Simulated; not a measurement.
## Spin valve Cu(111) / 4 Ni(111) / 7 Cu(111) / 4 Ni(111) / Cu(111) and its spacer series

Aim: conductance with parallel and antiparallel films against the spacer's thickness, first Cu(111) / 4 Ni(111) / 7 Cu(111) / 4 Ni(111) / Cu(111).

Program: an electronic-structure code. Level of theory: plane-wave DFT, PBE, PAW files, collinear spin; ballistic transport by layer matching (Landauer), zero bias; PAW set soft_1. Results are calculated unless marked as measured.

### Step 1. The starting structure

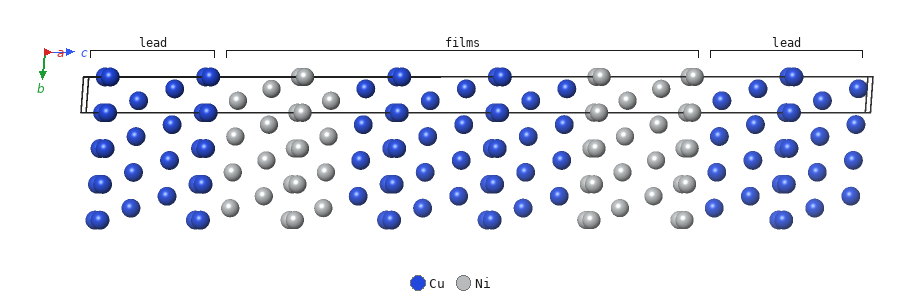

The cell as given, from the side, with the c axis across the page (copper blue, nickel light grey). 1×4×1 cells are drawn. Some periodic images of atoms are drawn too.

The cell holds 24 atoms: 16 Cu and 8 Ni. Cell: a = 2.556 Å, b = 2.556 Å, c = 48.861 Å, α = 90.0°, β = 90.0°, γ = 120.0°. It derives from Cu and Ni. Regions: lead, 9 atoms (9 Cu); films, 15 atoms (8 Ni and 7 Cu). The structure is stacked along c, and the current runs across the ab planes.

### Step 2. Parallel, 7-layer spacer

Two magnetic films with parallel starting moments sit in the lead. A narrow smearing and a dense mesh are used since the coupling energy is a small difference of large numbers. Energies from -0.27 to 0.27 eV in steps of 0.036 eV cover the slope of the Fermi function at 300 K, so the program can form a conductance.

.

input.yaml reads:

```yaml
crystal:
  lattice:
    - [2.5561627297, 0.0, 0.0]
    - [-1.2780813649, 2.2137018601, 0.0]
    - [0.0, 0.0, 48.8614241527]
  atoms:
    - { symbol: Cu, position: [0.0, 0.0, 0.0213573199] }
    - { symbol: Cu, position: [0.3333333333, 0.6666666667, 0.0640719596] }
    - { symbol: Cu, position: [0.6666666667, 0.3333333333, 0.1067865993] }
    - { symbol: Cu, position: [0.0, 0.0, 0.149501239] }
    - { symbol: Ni, position: [0.3333333333, 0.6666666667, 0.1906439192], spin: 1.0 }
    - { symbol: Ni, position: [0.6666666667, 0.3333333333, 0.2302146397], spin: 1.0 }
    - { symbol: Ni, position: [0.0, 0.0, 0.2697853603], spin: 1.0 }
    - { symbol: Ni, position: [0.3333333333, 0.6666666667, 0.3093560808], spin: 1.0 }
    - { symbol: Cu, position: [0.6666666667, 0.3333333333, 0.350498761] }
    - { symbol: Cu, position: [0.0, 0.0, 0.3932134007] }
    - { symbol: Cu, position: [0.3333333333, 0.6666666667, 0.4359280404] }
    - { symbol: Cu, position: [0.6666666667, 0.3333333333, 0.4786426801] }
    - { symbol: Cu, position: [0.0, 0.0, 0.5213573199] }
    - { symbol: Cu, position: [0.3333333333, 0.6666666667, 0.5640719596] }
    - { symbol: Cu, position: [0.6666666667, 0.3333333333, 0.6067865993] }
    - { symbol: Ni, position: [0.0, 0.0, 0.6479292794], spin: 1.0 }
    - { symbol: Ni, position: [0.3333333333, 0.6666666667, 0.6875], spin: 1.0 }
    - { symbol: Ni, position: [0.6666666667, 0.3333333333, 0.7270707206], spin: 1.0 }
    - { symbol: Ni, position: [0.0, 0.0, 0.7666414411], spin: 1.0 }
    - { symbol: Cu, position: [0.3333333333, 0.6666666667, 0.8077841212] }
    - { symbol: Cu, position: [0.6666666667, 0.3333333333, 0.850498761] }
    - { symbol: Cu, position: [0.0, 0.0, 0.8932134007] }
    - { symbol: Cu, position: [0.3333333333, 0.6666666667, 0.9359280404] }
    - { symbol: Cu, position: [0.6666666667, 0.3333333333, 0.9786426801] }
magnetization:
  spin_polarized: true
kpoints:
  mp_grid: { grid: [19, 19, 1] }
hamiltonian:
  xc: pbe
  pseudopotentials: { kind: paw, paw: { folder: soft_1 } }
scf:
  occupations: { method: fermi_dirac, width: 0.05 }
output:
  transmission:
    leads: [[0, 1]]
    kmesh: [28, 28]
    e_range: [-0.27, 0.27]
    de: 0.036
  write_potential: true
  write_density: true
  volumetric_format: npy
```

The run is started by

```sh
$ dft run input.yaml --threads 8 --pin off --max-ram 15360MiB --backend cpu --events-out ev --progress --plain --runs-dir out
```

Numbers of over 12 decimals in the logs are rounded to 6 here.

Output:

```text
Engine: dft, x86_64-unknown-linux-gnu
Pseudopotentials: kind: paw
Pseudopotential: Cu, paw, valence charge 19, recommended cutoff 420 eV (normal), soft_1/Cu.paw
Pseudopotential: Ni, paw, valence charge 18, recommended cutoff 420 eV (normal), soft_1/Ni.paw
Functional definition: PBE
  parameter kappa = 0.804
  parameter beta = 0.066725
  exchange = pbe_x(kappa = kappa, mu = beta*pi^2/3)
  correlation = pbe_c(beta = beta)
Crystal: 24 atoms, lattice volume = 276.486 Å³
Basis set: ecut = 420 eV, 5533 PW (Γ)
Bands: 274, of which v1, the nominal top of the filled ones, is band 224 counted from 1 (223 counted from 0)
Symmetry: 12 space group operations
Space group: P-3m1 (ITA 164), of the structure as read, at distance tolerance 6.5e-5 Å
Magnetic group: BNS 164.85 (UNI 1315), of the structure as read, at distance tolerance 6.5e-5 Å
k-points: 40 of 361
Non-local potential: Cu, projectors of the file, l = 0: 3, l = 1: 2, l = 2: 3, l = 3: 1
Non-local potential: Ni, projectors of the file, l = 0: 3, l = 1: 2, l = 2: 3, l = 3: 1
PAW form: soft (Blöchl's): semilocal exchange-correlation on the pseudo side does not see the compensation charge
PAW one-centre angular grid: Cu, 590 points (default); XC on 64 Gauss nodes
PAW one-centre angular grid: Ni, 590 points (default); XC on 64 Gauss nodes
Initial density: superposition of atomic densities (chi_scale 0.1, normalization cell)
Starting moments: Σ|m| = 8 μB on 8 of 24 sites
Initial wavefunctions: pseudopotential atomic-orbital guess
Functional: x = pbe(κ = 0.804, μ = 0.219515), c = pbe(β = 0.066725)
SCF iter   1: F=—  HF=-152727.869530 eV  |F-HF|=—  |Δ(HF+E_count)|=         —  Δρ=1.95e-1 (↑1.69e-1 ↓1.95e-1)  dr2=1.17e3  dr2_m=1.28e1  M=0.795 μB ∫|m|=1.022 μB  β_m=0.30  ethr=3.10e-3  ⟨swp⟩=4.8  Hψ=69288  notcnv=0  defer=506
Mixer restart at iter 1: flushing history
preconditioner: auto → Kerker (q_TF=auto, 2.957 Å⁻¹)  [metal: Δε(μ)=0.003 eV  Ē_g=9.189 eV  σ=0.050 eV  W_gap=0.01  n_scr=122 (ndim 8)  ℏωp=35.7 eV  f_vac=0.000  D(μ)=30.37/eV (n_scr^D=386)]
spin=Collinear: Kerker preconditioning applied to the charge; magnetization (m = ρ↑ − ρ↓) channel mixes plain (no charge-response kernel on spin).
SCF iter   2: F=—  HF=-152725.618074 eV  |F-HF|=—  |Δ(HF+E_count)|=    2.25e0  Δρ=3.84e-2 (↑3.84e-2 ↓2.57e-2)  dr2=1.08e2  dr2_m=1.01e0  M=3.348 μB ∫|m|=3.726 μB  β_m=0.30  ethr=3.10e-3  ⟨swp⟩=3.4  Hψ=45848  notcnv=0  defer=2718
SCF iter   3: F=—  HF=-152721.292038 eV  |F-HF|=—  |Δ(HF+E_count)|=    4.33e0  Δρ=7.18e-2 (↑4.20e-2 ↓7.18e-2)  dr2=3.52e2  dr2_m=3.46e0  M=1.294 μB ∫|m|=1.591 μB  β_m=0.13  ethr=3.10e-3  ⟨swp⟩=2.0  Hψ=34374  notcnv=0  defer=2807  recentre
SCF iter   4: F=—  HF=-152723.138240 eV  |F-HF|=—  |Δ(HF+E_count)|=    1.85e0  Δρ=2.36e-2 (↑2.36e-2 ↓2.18e-2)  dr2=1.25e2  dr2_m=5.40e-1  M=2.737 μB ∫|m|=3.068 μB  β_m=0.27  ethr=3.10e-3  ⟨swp⟩=2.0  Hψ=31395  notcnv=0  defer=2828
SCF iter   5: F=—  HF=-152721.139687 eV  |F-HF|=—  |Δ(HF+E_count)|=    2.00e0  Δρ=1.27e-2 (↑1.09e-2 ↓1.27e-2)  dr2=8.87e1  dr2_m=4.99e-2  M=2.340 μB ∫|m|=2.685 μB  β_m=0.28  ethr=3.10e-3  ⟨swp⟩=2.0  Hψ=31719  notcnv=0  defer=2842
SCF iter   6: F=—  HF=-152720.683529 eV  |F-HF|=—  |Δ(HF+E_count)|=   4.56e-1  Δρ=1.36e-2 (↑1.01e-2 ↓1.36e-2)  dr2=6.29e0  dr2_m=1.58e-1  M=3.794 μB ∫|m|=4.322 μB  β_m=0.27  ethr=3.10e-3  ⟨swp⟩=2.8  Hψ=34487  notcnv=0  defer=2843
SCF iter   7: F=—  HF=-152720.551212 eV  |F-HF|=—  |Δ(HF+E_count)|=   1.32e-1  Δρ=1.17e-2 (↑6.21e-3 ↓1.17e-2)  dr2=1.81e0  dr2_m=1.45e-1  M=4.130 μB ∫|m|=4.722 μB  β_m=0.47  ethr=1.40e-3  ⟨swp⟩=2.0  Hψ=23255  notcnv=0  defer=2838
SCF iter   8: F=—  HF=-152720.591694 eV  |F-HF|=—  |Δ(HF+E_count)|=   4.05e-2  Δρ=1.18e-2 (↑9.23e-3 ↓1.18e-2)  dr2=8.70e-1  dr2_m=4.24e-2  M=4.469 μB ∫|m|=5.198 μB  β_m=0.41  ethr=4.04e-4  ⟨swp⟩=2.2  Hψ=29379  notcnv=0  defer=2832
SCF iter   9: F=—  HF=-152720.481498 eV  |F-HF|=—  |Δ(HF+E_count)|=   1.10e-1  Δρ=2.85e-3 (↑2.85e-3 ↓1.15e-3)  dr2=7.86e-2  dr2_m=4.91e-3  M=4.331 μB ∫|m|=5.091 μB  β_m=0.55  ethr=1.94e-4  ⟨swp⟩=2.1  Hψ=34050  notcnv=0  defer=2813
[...]
SCF iter  15: F=—  HF=-152720.485718 eV  |F-HF|=—  |Δ(HF+E_count)|=   4.41e-5  Δρ=1.08e-4 (↑6.87e-5 ↓1.08e-4)  dr2=1.71e-4  dr2_m=4.94e-6  M=4.427 μB ∫|m|=5.218 μB  β_m=0.52  ethr=2.41e-7  ⟨swp⟩=1.0  Hψ=22046  notcnv=0  defer=2813
SCF iter  16: F=—  HF=-152720.485724 eV  |F-HF|=—  |Δ(HF+E_count)|=   5.29e-6  Δρ=7.93e-5 (↑5.71e-5 ↓7.93e-5)  dr2=1.52e-4  dr2_m=3.37e-6  M=4.425 μB ∫|m|=5.217 μB  β_m=0.52  ethr=3.82e-8  ⟨swp⟩=1.4  Hψ=22133  notcnv=0  defer=2813
SCF iter  17: F=—  HF=-152720.485726 eV  |F-HF|=—  |Δ(HF+E_count)|=   2.74e-6  Δρ=9.64e-5 (↑3.87e-5 ↓9.64e-5)  dr2=1.04e-4  dr2_m=3.47e-6  M=4.424 μB ∫|m|=5.216 μB  β_m=0.41  ethr=3.39e-8  ⟨swp⟩=1.0  Hψ=21920  notcnv=0  defer=2813
SCF iter  18: F=—  HF=-152720.485724 eV  |F-HF|=—  |Δ(HF+E_count)|=   1.83e-6  Δρ=1.53e-5 (↑1.07e-5 ↓1.53e-5)  dr2=1.03e-5  dr2_m=5.95e-8  M=4.426 μB ∫|m|=5.217 μB  β_m=0.51  ethr=2.33e-8  ⟨swp⟩=1.0  Hψ=21920  notcnv=0  defer=2813
SCF iter  19: F=—  HF=-152720.485725 eV  |F-HF|=—  |Δ(HF+E_count)|=   4.84e-7  Δρ=1.46e-5 (↑1.15e-5 ↓1.46e-5)  dr2=7.68e-6  dr2_m=6.76e-8  M=4.425 μB ∫|m|=5.217 μB  β_m=0.47  ethr=2.30e-9  ⟨swp⟩=1.7  Hψ=22824  notcnv=0  defer=2813
SCF iter  20: F=—  HF=-152720.485725 eV  |F-HF|=—  |Δ(HF+E_count)|=   1.36e-7  Δρ=1.64e-5 (↑9.67e-6 ↓1.64e-5)  dr2=2.99e-6  dr2_m=1.66e-7  M=4.425 μB ∫|m|=5.217 μB  β_m=0.50  ethr=1.72e-9  ⟨swp⟩=1.0  Hψ=21920  notcnv=0  defer=2813
SCF iter  21: F=—  HF=-152720.485725 eV  |F-HF|=—  |Δ(HF+E_count)|=   2.86e-8  Δρ=1.15e-5 (↑6.92e-6 ↓1.15e-5)  dr2=1.47e-6  dr2_m=1.01e-7  M=4.425 μB ∫|m|=5.217 μB  β_m=0.70  ethr=6.68e-10  ⟨swp⟩=1.0  Hψ=21920  notcnv=0  defer=2813
SCF iter  22: F=—  HF=-152720.485725 eV  |F-HF|=—  |Δ(HF+E_count)|=   4.32e-8  Δρ=8.35e-6 (↑4.89e-6 ↓8.35e-6)  dr2=5.79e-7  dr2_m=1.77e-8  M=4.426 μB ∫|m|=5.217 μB  β_m=0.52  ethr=3.28e-10  ⟨swp⟩=2.0  Hψ=25576  notcnv=0  defer=2813
SCF iter  23: F=—  HF=-152720.485725 eV  |F-HF|=—  |Δ(HF+E_count)|=   4.20e-8  Δρ=4.14e-6 (↑2.04e-6 ↓4.14e-6)  dr2=6.81e-8  dr2_m=9.28e-9  M=4.426 μB ∫|m|=5.217 μB  β_m=0.47  ethr=1.29e-10  ⟨swp⟩=2.0  Hψ=25466  notcnv=0  defer=2813
SCF iter  24: F=-152720.485725 eV  HF=-152720.485725 eV  |F-HF|=5.10e-8  |Δ(HF+E_count)|=   4.60e-9  Δρ=2.14e-6 (↑9.12e-7 ↓2.14e-6)  dr2=5.28e-8  dr2_m=1.54e-9  M=4.426 μB ∫|m|=5.217 μB  ethr=1.52e-11  ⟨swp⟩=8.2  Hψ=97898  notcnv=0
SCF 1 converged in 24 iterations: F = -152720.485725 eV  dr2 = 5.28e-8
  greatest PAW one-centre occupation: 1.001 electrons in one spin orbital (limit 2), on the Ni atom at site 16 (counted from 0), in its partial waves of l = 1
transmission: 1104 of 11040 steps passed
transmission: 2208 of 11040 steps passed
[...]
transmission: 11040 of 11040 steps passed
SCF converged after 24 iterations
Magnetization: 4.4255 μB (226.2128 up, 221.7872 down)
Absolute magnetization: 5.2363 μB (∫|ρ↑−ρ↓|, with the PAW one-centre terms)
Spin contamination: 0.1976 ħ² per cell (⟨S²⟩ above its minimum at these occupations)
Per-site moments (μB) at R_I (Å): [(-3.5505488677307434e-5, 1.054417), (-0.00205984, 1.054417), (-0.00336877, 1.054417), (-0.00282062, 1.028710), (0.501712, 1.003346), (0.687420, 1.003346), (0.687995, 1.003346), (0.504551, 1.003346), (-0.00213505, 1.028710), (-0.00223233, 1.054417), (-0.00128436, 1.054417), (0.00162996, 1.054417), (-0.00128436, 1.054417), (-0.00223233, 1.054417), (-0.00213505, 1.028710), (0.504551, 1.003346), (0.687995, 1.003346), (0.687420, 1.003346), (0.501712, 1.003346), (-0.00282062, 1.028710), (-0.00336877, 1.054417), (-0.00205984, 1.054417), (-3.5505488678111865e-5, 1.054417), (-0.00110479, 1.054417)]
Free energy (F): -152720.485725 eV
Harris-Foulkes:  -152720.485725 eV  (|F-HF|=5.10e-8)
Internal energy: -152720.335878 eV  (E = F + TS)
E sigma→0 (E₀):  -152720.410801 eV
Entropy (-TS):   -0.149847 eV (-6.244 meV/atom)
Fermi energy:    16.802513 eV
--- Per-component energies (eV) ---
  E_band       = -8200.519808
  E_kinetic    = 6902.860308
  E_local      = -94204.845252  (includes V_loc(G=0)·N_el)
  E_nonlocal   = 13294.183189
  E_hartree    = 42520.726706
  E_xc         = -2006.883389
  E_vxc        = -2590.485521  (∫ρ·V_xc dr)
  E_paw        = -42288.119878  (= ΣΔE_a)
  E_vpaw       = -16643.703296  (= ΣTr[D̂ρ^β])
  E_aug_tail   = 0.023004  (compensation charges beyond the density's cutoff)
  E_ewald      = -76938.280567
  E_smearing   = -0.149847  (= −TS)
  E_closure    = 0.000000  (closes the sum)
  Σ components = -152720.485725   (vs F -152720.485725, Δ=0.00e0)
--- Band table (eV; the first three rows and the last of 80) ---
  k-point 0 ↑: bands = [... 220 lower, 15.2218, 15.5684, 15.5684, 15.5684, 15.5684, 15.6046, 15.6046, 15.6046, ... 46 higher]
  k-point 1 ↑: bands = [... 220 lower, 15.5051, 15.5242, 15.5242, 15.5372, 15.5648, 15.6494, 15.6494, 15.6715, ... 46 higher]
  k-point 2 ↑: bands = [... 220 lower, 15.4880, 15.4880, 15.5034, 15.5276, 15.6455, 15.6988, 15.6988, 15.7466, ... 46 higher]
  k-point 39 ↓: bands = [... 220 lower, 19.5813, 19.8384, 19.9235, 20.2387, 20.2449, 20.4390, 20.4625, 20.5415, ... 46 higher]
--- Transmission ---
  basis      : 55 plane waves across, 69 finite elements along
  points     : 80, standing for a mesh of 28 x 28
  filling    : by the input's occupations and mesh, since the crystals that have channels conduct as metals do. If one of these is a semiconductor, that mesh has misplaced its level
  energies   : 16 from -0.270000 to 0.270000 eV about the Fermi level, 0.036000 eV apart; the leads are filled to 0.000000 eV, and channels, transmission and decay are at 0.018000 eV
  crystal 0  : Cu1, at the sites [0, 1], period 2.0871 Å, over 18.78 Å; its Hamiltonian steps by up to 8.7 meV
    offset         : up to 0.0000 Å between an atom of the period and one for which it stands
    filled         : 23.0 meV over the level at which it is neutral
    channels       : 7.844388e-1 up, 7.844388e-1 down
    conductance    : 1.0793e15 S/m² at 300 K; may be off by some 0.0 % by where its bands' edges are placed, 3.5 % from the k-mesh, 0.3 % from the distance to neutral
    slowest decay  : 0.0472 /Å at (0.0714, 0.0357)
  junction   : crystal 0 to crystal 0, -0.70 to 46.08 Å
    transmission   : 5.713457e-1 up, 5.734250e-1 down
    conductance    : 7.8502e14 S/m² at 300 K (8.0265e14 on every other point, 7.8521e14 on every other energy)
    error estimate : 0.0 % from the energy spacing and 0.8 % from band edges of the leads and from resonances (wavevectors taken as independent; lower de), 2.6 % from the k-mesh, 6.3 % from the steps of its leads' Hamiltonians or their offsets (lay more layers), 0.4 % from the distance to neutral
    resistance     : 3.4713e-4 Ω µm² beyond half of each lead's own
```

Wall time 4.8 min (8 threads of Intel Xeon at 2.70GHz, shared host); peak memory 5.9 GiB.

This step gave:

* free energy: -152720.4857 eV
* energy at zero smearing: -152720.4108 eV
* Fermi energy: 16.80 eV
* magnetization: 4.426 μB
* absolute magnetization: 5.236 μB
* cell area: 5.659 Å²
* step of the lead's potential: 8.7 meV
* ballistic conductance of the lead: 1.08e15 S/m²
* estimated errors of the lead's conductance: 0, 3.5, 0.3 % (band edges, k-mesh, distance from neutral)
* lead conductance per cell: 0.7882 G₀
* conductance of the junction: 7.85e14 S/m²
* junction conductance per cell: 0.5733 G₀
* estimated errors of the junction's conductance: 0, 0.8, 2.6, 6.3, 0.4 % (energy step, band edges, k-mesh, leads' steps, distance from neutral)
* area resistance that the stack adds (contact term taken off, spin by spin): 0.3471 fΩ m²

Per spin. Transmission, zone mean against energy, zero at the Fermi level:

```csv
energy (eV),T up,T down
-0.270,0.537,0.444
-0.234,0.550,0.466
-0.198,0.549,0.487
-0.162,0.532,0.535
-0.126,0.542,0.473
-0.090,0.560,0.523
-0.054,0.591,0.563
-0.018,0.574,0.591
0.018,0.571,0.573
0.054,0.584,0.560
0.090,0.595,0.528
0.126,0.604,0.490
0.162,0.602,0.471
0.198,0.614,0.473
0.234,0.630,0.522
0.270,0.630,0.464
```

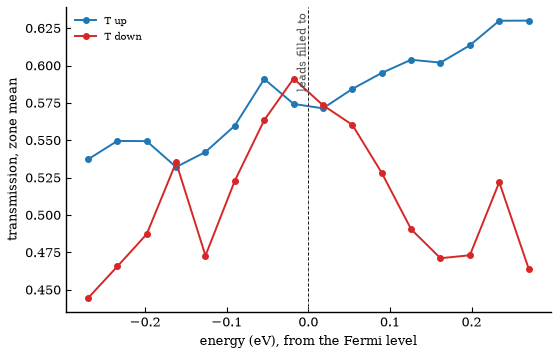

Transmission, zone mean against energy.

Per spin. Open channels, zone mean, lead up = lead down against energy, zero at the Fermi level:

```csv
energy (eV),"open channels, zone mean, lead up = lead down"
-0.270,0.784
-0.234,0.784
-0.198,0.784
-0.162,0.784
-0.126,0.800
-0.090,0.800
-0.054,0.800
-0.018,0.784
0.018,0.784
0.054,0.784
0.090,0.800
0.126,0.800
0.162,0.792
0.198,0.807
0.234,0.838
0.270,0.838
```

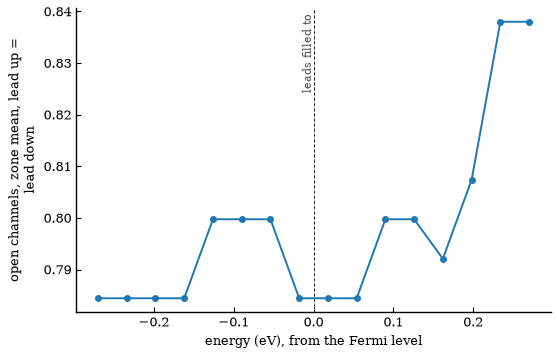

Open channels, zone mean, lead up = lead down, plotted against energy.

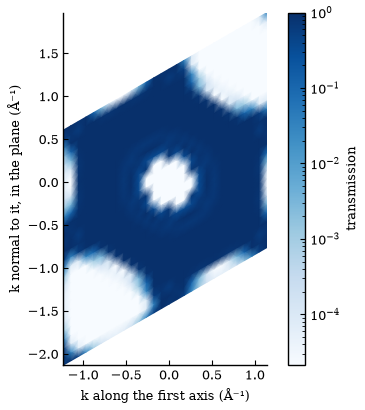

Transmission over k1 and k2. At -0.0180 eV from the Fermi level (the log's summary may quote the solved energy on the other side of it), spin up.

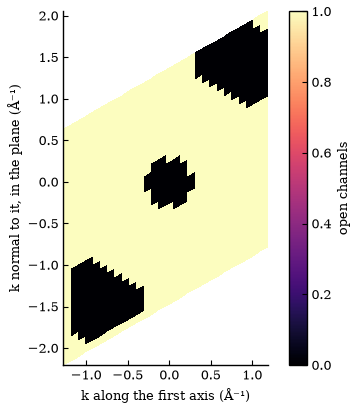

Open channels over k1 and k2. At -0.0180 eV from the Fermi level (the log's summary may quote the solved energy on the other side of it), spin up.

The lead's potential steps by 8.7 meV from period to period, small in itself. The program estimates the junction's conductance to 2.6 % from the k-mesh, 0.4 % from the leads' distance from neutral and 6.3 % from their steps.

By hand: 1/G − 1/G_lead = 1/0.7850 − 1/1.079 = 0.347 fΩ m² with G in 10¹⁵ S/m².

[end of part 1 of 3]

[Logs are printed without paths, hosts, clocks, repeated set-up lines and the standing remarks that a program may print on its own settings, such as how far it seeks lower states.]

[Hosts, paths, dates, database ids (printed as entryN), source tags and the programs' standing remarks are cut or masked in the printed files.]
